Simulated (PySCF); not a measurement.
**C$_{8}$H$_{14}$N$_{2}$Si: NMR shielding calculation**

System: C$_{8}$H$_{14}$N$_{2}$Si.
Method: GIAO CAM-B3LYP/6-31G* NMR shielding, non-relativistic, gas phase (PySCF 2.14.0).

The geometry comes from this level: GFN1-xTB. Figures and captions count atoms from 1; the log counts them from 0 in places.

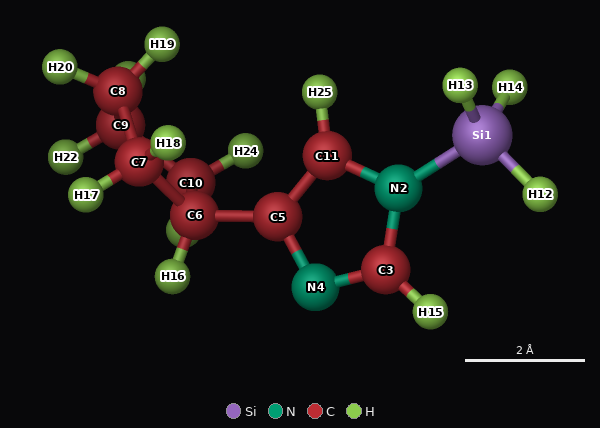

Fig. 1: The structure as given in the input (ball-and-stick view, seen at a tilt; atoms are numbered from 1 in the order of the input). Bond lengths as drawn: C–C 1.36 to 1.55 Å, C–H 1.08 to 1.10 Å, C–N 1.30 to 1.40 Å, H–Si 1.45 Å and N–Si 1.75 Å.

The input
```
{"job": {"xc": "CAM-B3LYP", "basis": "6-31G*", "kind": "nmr", "pop": false}, "charge": 0, "multiplicity": 1}
Si     4.014561     0.668138    -0.234475
N      2.549071    -0.281306    -0.061988
C      2.391885    -1.652009     0.084648
N      1.147123    -1.994659     0.199785
C      0.407268    -0.836354     0.132804
C     -1.086218    -0.870775     0.228872
C     -1.629649     0.091523     1.313765
C     -2.373617     1.201551     0.563617
C     -2.888267     0.516874    -0.704053
C     -1.757376    -0.437672    -1.098299
C      1.243985     0.222462    -0.028782
H      5.102234    -0.286318    -0.215401
H      4.094994     1.595408     0.876040
H      3.951421     1.385941    -1.491463
H      3.231051    -2.328905     0.096922
H     -1.376712    -1.898958     0.471124
H     -2.321014    -0.445735     1.968879
H     -0.823135     0.493675     1.930906
H     -1.682451     2.007956     0.298564
H     -3.183671     1.625021     1.161095
H     -3.111668     1.233001    -1.497658
H     -3.798920    -0.047422    -0.480923
H     -2.129585    -1.300924    -1.653614
H     -1.031799     0.083968    -1.729549
H      1.049556     1.279665    -0.121682
```

The first line tells a small driver script what to run in PySCF; the rest is the geometry in Å.

Launch command:
```bash
OMP_NUM_THREADS=1 python <driver script> task.json out
```

The program's output
```
coarse grid: 21120 points
cycle   1  E = -712.0498398607  dE =  2.053e+00  |g| = 4.880e-01  |ddm| = 4.731e+00
cycle   2  E = -712.0470424317  dE =  2.797e-03  |g| = 5.561e-01  |ddm| = 1.107e+00
cycle   3  E = -712.1171505617  dE = -7.011e-02  |g| = 1.006e-01  |ddm| = 5.958e-01
cycle   4  E = -712.1189157829  dE = -1.765e-03  |g| = 5.283e-02  |ddm| = 1.162e-01
cycle   5  E = -712.1195321826  dE = -6.164e-04  |g| = 9.312e-03  |ddm| = 5.225e-02
cycle   6  E = -712.1195514548  dE = -1.927e-05  |g| = 3.206e-03  |ddm| = 1.158e-02
cycle   7  E = -712.1195541354  dE = -2.681e-06  |g| = 7.973e-04  |ddm| = 3.843e-03
final grid: 198784 points
cycle   8  E = -712.0246457930  dE = -3.091e-05  |g| = 4.393e-03  |ddm| = 2.284e-02
cycle   9  E = -712.0246471052  dE = -1.312e-06  |g| = 4.038e-03  |ddm| = 9.565e-03
cycle  10  E = -712.0246511624  dE = -4.057e-06  |g| = 2.566e-04  |ddm| = 4.057e-03
cycle  11  E = -712.0246511773  dE = -1.491e-08  |g| = 1.411e-04  |ddm| = 4.166e-04
cycle  12  E = -712.0246511817  dE = -4.414e-09  |g| = 3.319e-05  |ddm| = 1.527e-04
cycle  13  E = -712.0246511820  dE = -2.660e-10  |g| = 1.155e-05  |ddm| = 4.331e-05
```

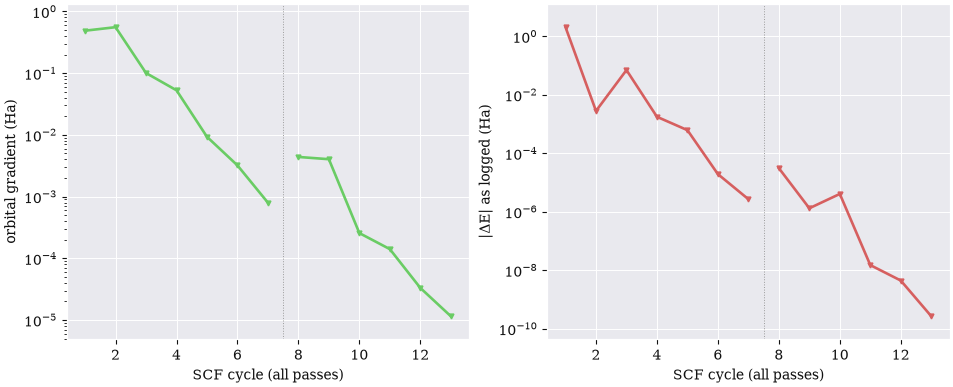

Fig. 2: Convergence of the self-consistent field: orbital gradient and size of the energy change against the SCF cycle. The dotted line marks the change from a coarse to the final integration grid. The first 7 cycles use a coarse grid, the final grid takes over at cycle 8, and the field converges after 13 cycles in all.

```
converged SCF energy = -712.0246511820

GIAO shielding tensors (ppm)
atom      isotropic    diamagn.    paramagn.     s11        s22        s33       span
  0 Si     445.549     882.613    -437.065    417.496    428.268    490.882     73.385
  1 N      110.423     326.274    -215.851     21.589    112.553    197.126    175.537
  2 C       60.467     258.126    -197.659    -10.596     73.618    118.379    128.975
  3 N      -13.244     330.983    -344.227   -201.263    -63.207    224.739    426.002
  4 C       41.669     250.779    -209.110    -29.924     29.940    124.992    154.916
  5 C      156.526     244.990     -88.464    135.250    162.000    172.327     37.077
  6 C      157.298     246.604     -89.306    129.508    161.753    180.632     51.124
  7 C      165.246     246.493     -81.247    142.385    174.337    179.015     36.630
  8 C      164.974     245.635     -80.661    139.345    175.335    180.242     40.897
  9 C      154.981     247.633     -92.652    129.030    155.624    180.289     51.259
 10 C       83.174     265.320    -182.146     13.431     87.572    148.518    135.087
 11 H       27.390      28.418      -1.027     23.406     26.582     32.184      8.778
 12 H       27.429      29.816      -2.387     23.572     25.954     32.761      9.189
 13 H       27.415      29.962      -2.547     23.542     25.986     32.718      9.176
 14 H       25.483      28.998      -3.515     21.474     26.374     28.600      7.126
 15 H       28.958      31.827      -2.869     25.114     26.723     35.037      9.923
 16 H       30.109      31.327      -1.218     24.876     29.096     36.355     11.478
 17 H       30.494      32.255      -1.761     26.734     30.311     34.438      7.704
 18 H       30.420      32.367      -1.947     26.011     28.833     36.416     10.405
 19 H       30.463      30.030       0.433     26.282     27.684     37.423     11.140
 20 H       30.390      29.686       0.703     26.302     27.660     37.206     10.905
 21 H       30.636      30.061       0.575     25.701     28.650     37.557     11.856
 22 H       29.833      31.205      -1.372     25.345     28.886     35.268      9.923
 23 H       30.634      33.137      -2.504     25.606     31.584     34.711      9.106
 24 H       25.818      37.099     -11.281     21.587     24.401     31.466      9.879
```

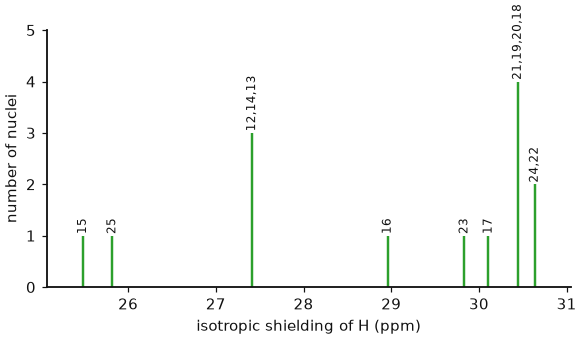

Fig. 3: Isotropic shieldings of the hydrogen nuclei in this fixed geometry, labelled by atom number; shielding grows to the right, so chemical shift grows to the left. The least shielded is H15 (25.5 ppm), the most shielded H22 (30.6 ppm).

Key numbers

```csv
quantity,value
outcome,converged
total energy,−712.024651 hartree
HOMO,−7.36 eV
LUMO,1.50 eV
dipole moment,2.93 D
"isotropic shielding, Si",445.5 ppm
"isotropic shielding, N",−13.2 to 110.4 ppm
"isotropic shielding, C",41.7 to 165.2 ppm
"isotropic shielding, H",25.5 to 30.6 ppm
hardware,"1 CPU thread, shared host"
wall time,50 s
peak memory,1.1 GiB
```

Hardware: one thread of AMD EPYC 7B13. The machine was shared with other jobs.
